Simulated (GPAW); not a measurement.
# Where the electrons go in Co

Co (space group P6₃/mmc, No. 194), a = 2.503 Å and c = 4.059 Å. The map shows the electron density less that of free, spherical, neutral atoms set at the same places, in a plane through a Co atom and its nearest neighbour. It comes from a PBE density from GPAW (a 900 eV cutoff and 22 × 22 × 12 k-points). The run is spin-polarised and started ferromagnetic. Red marks more electrons than in the free atoms, blue fewer; grey discs hide the 0.65 Å about each nucleus in or near the plane.

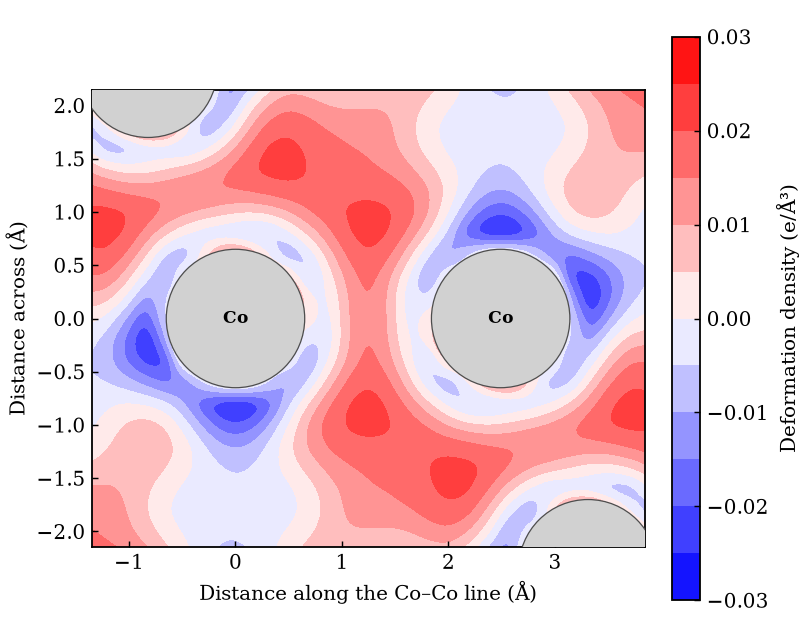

The two atoms are 2.49 Å apart. Halfway between them the deformation density is 0.016 e/Å³. There is no strong ridge between the nuclei, as is usual for metals, whose bonding electrons are spread over the whole crystal. In the whole cell, more than half an ångström from the nuclei, the deformation density runs from −0.030 to 0.026 e/Å³.

Unless a measurement is named, the values are calculated.

Measured cost: 2.1 min on 4 MPI ranks of Arm Neoverse V1, shared host (GPAW, SCF and density, PBE, spin-polarised, Co, 2 atoms, k-mesh 22×22×12, cutoff 900 eV).
